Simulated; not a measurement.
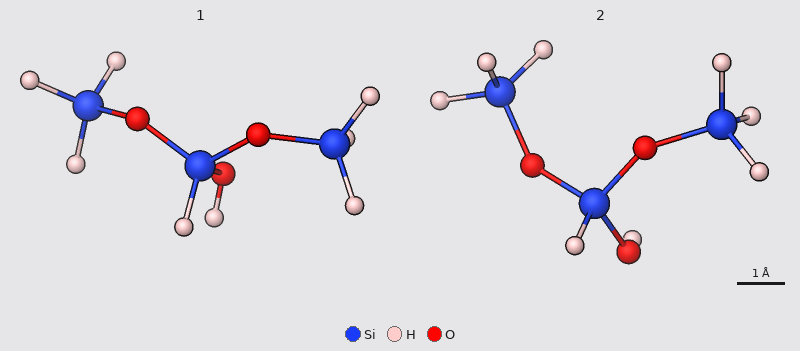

Two geometries of Si$_{3}$H$_{8}$O$_{3}$, drawn at one scale. One is the start of a relaxation, the other its converged end. The picture is a ball-and-stick view, seen at a tilt.

Level of theory: RKS PBE/6-31G. (no spin polarisation; force threshold 0.02 eV/Å; at most 40 steps)

### Which of the two is the end point?

Structure 2 is the relaxed one. The run prepares the start of a later molecular dynamics calculation, from a guessed geometry. An O atom moves most after the best rigid fit: 1.69 Å. By element the largest moves are O 1.69 Å, H 1.60 Å, Si 0.84 Å. Near-neighbour distances that change, for instance: Si–Si 2.980 → 3.289 Å, H–Si 1.460 → 1.516 Å, O–Si 1.680 → 1.727 Å, H–Si 1.460 → 1.496 Å. Among the angles between lasting bonds that change: Si–O–Si 125.0° → 146.9°, Si–O–Si 125.0° → 142.6°, Si–O–H 109.5° → 121.5°. Among other motions, groups turn about O–Si by about 150°, O–Si by about 150°, O–Si by about 140°. Over 34 accepted moves (37 points after the start) the energy falls by 21.1 kcal/mol. The largest force component goes from 1.9 to 0.0083 eV/Å. The line search rejected the trial steps at points 9, 17, 19 of the run, counted from 0.

Limits of the set-up: the basis has no polarisation functions, which atoms past neon need.

A run of the PBE/6-31G relaxation behind this (14 atoms in its input) needed 3.3 min of wall time on one thread of Arm Neoverse V2, with a peak memory of 0.14 GiB. Command: `dft run input.yaml --threads 1 --pin off --max-ram 2048MiB --backend cpu --events-out ev --progress --plain --runs-dir out`. The host was shared, so the time is rough. The program was a development build.
